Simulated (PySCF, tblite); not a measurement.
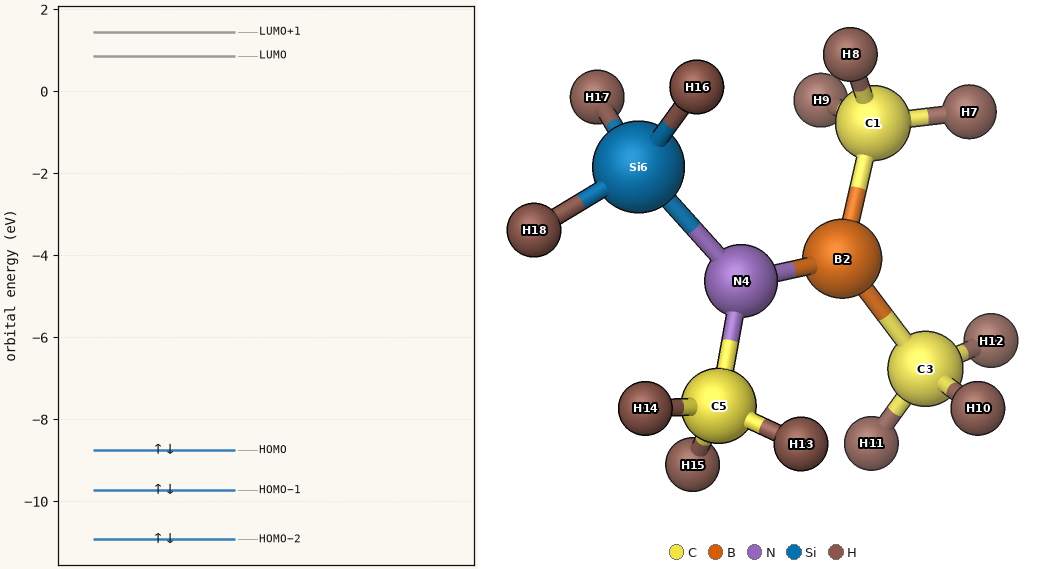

C₃H₁₂BNSi, SMILES CB(C)N(C)[SiH3]. Kohn-Sham orbital energies near the frontier, CAM-B3LYP/def2-SVPD in PySCF 2.14.0, at a GFN2-xTB geometry (a minimum by its frequencies), isolated molecule; empty levels in grey, levels within 0.03 eV side by side.

Question: Where do the frontier orbitals lie?

Answer: HOMO at −8.75 eV, LUMO at 0.87 eV, 9.62 eV apart.

Question: How far below the HOMO does the next level lie?

Answer: 0.98 eV.

Note: the tight-binding geometry is rougher than a DFT one and adds to the error; one conformer of a flexible molecule; empty levels above zero depend strongly on the basis.

Cost (inputs of 18 atoms): 84 s, on one thread of Arm Neoverse N1. The hosts were shared with other jobs.
